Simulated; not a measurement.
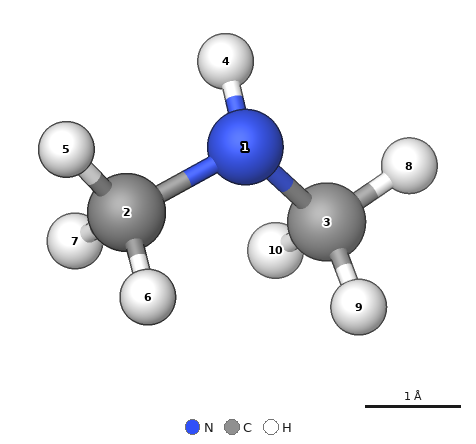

Starting structure of C2H7N. Style: ball-and-stick. Shown at a tilt.

It is one of the separated products of a reaction.

Method: RKS PBE0-D4/def2-TZVP.

Input
```yaml
crystal:
  periodic: [false, false, false]
  atoms:
    - {symbol: N, position_ang: [-0.258611, 0.004588, 0.193391]}
    - {symbol: C, position_ang: [-0.385551, -1.234996, -0.578950]}
    - {symbol: C, position_ang: [-0.399824, 1.202931, -0.639022]}
    - {symbol: H, position_ang: [-0.957175, 0.018222, 0.938116]}
    - {symbol: H, position_ang: [-0.361008, -2.089081, 0.099034]}
    - {symbol: H, position_ang: [0.450803, -1.312961, -1.275487]}
    - {symbol: H, position_ang: [-1.320672, -1.257252, -1.146145]}
    - {symbol: H, position_ang: [-0.385730, 2.089866, -0.004303]}
    - {symbol: H, position_ang: [0.435956, 1.256385, -1.338520]}
    - {symbol: H, position_ang: [-1.334837, 1.186129, -1.206587]}
basis:
  gaussian: {orbitals: def2-TZVP}
hamiltonian: {xc: pbe0, dispersion: d4}
relax: {f_tol: 0.005, max_steps: 200}
```

Run as
```bash
dft run in.yaml --threads 8 --pin off --events-out ev --progress --plain --max-ram 19148MiB
```

**Where does the relaxation end?**

The largest moves after the best rigid fit, 0.036 Å, are those of H7 and H10. Largest moves by element: H 0.036 Å, C 0.020 Å, N 0.011 Å. Some distances before and after: N1–C2 1.466 → 1.445 Å, C2–H7 1.094 → 1.104 Å, N1–H4 1.021 → 1.011 Å. Among the angles between lasting bonds that change: N1–C3–H10 111.4° → 114.0°. Over 5 geometry steps the energy falls by 0.030 eV. Largest force component: 0.79 eV/Å at the start, 0.00033 eV/Å at the end.

Step by step:

```
step  E − E(0), eV  largest force component, eV/Å
   0        0.0000                         0.7892
   1       -0.0241                         0.3111
   2       -0.0290                         0.0788
   3       -0.0295                         0.0234
   4       -0.0295                         0.0064
   5       -0.0295                         0.0003
```

Final geometry:

```xyz
10

N    -0.2694    0.0044    0.1906
C    -0.3914   -1.2184   -0.5689
C    -0.4055    1.1867   -0.6282
H    -0.9585    0.0186    0.9307
H    -0.3393   -2.0799    0.0999
H     0.4437   -1.2956   -1.2716
H    -1.3232   -1.2912   -1.1562
H    -0.3638    2.0806   -0.0026
H     0.4288    1.2390   -1.3341
H    -1.3380    1.2196   -1.2181
```

Cost: the PBE0-D4/def2-TZVP relaxation behind this (10 atoms in its input) took 7.5 s of wall time on 8 threads of virtual AMD Turin. The host was shared with other jobs. The program was a development build.
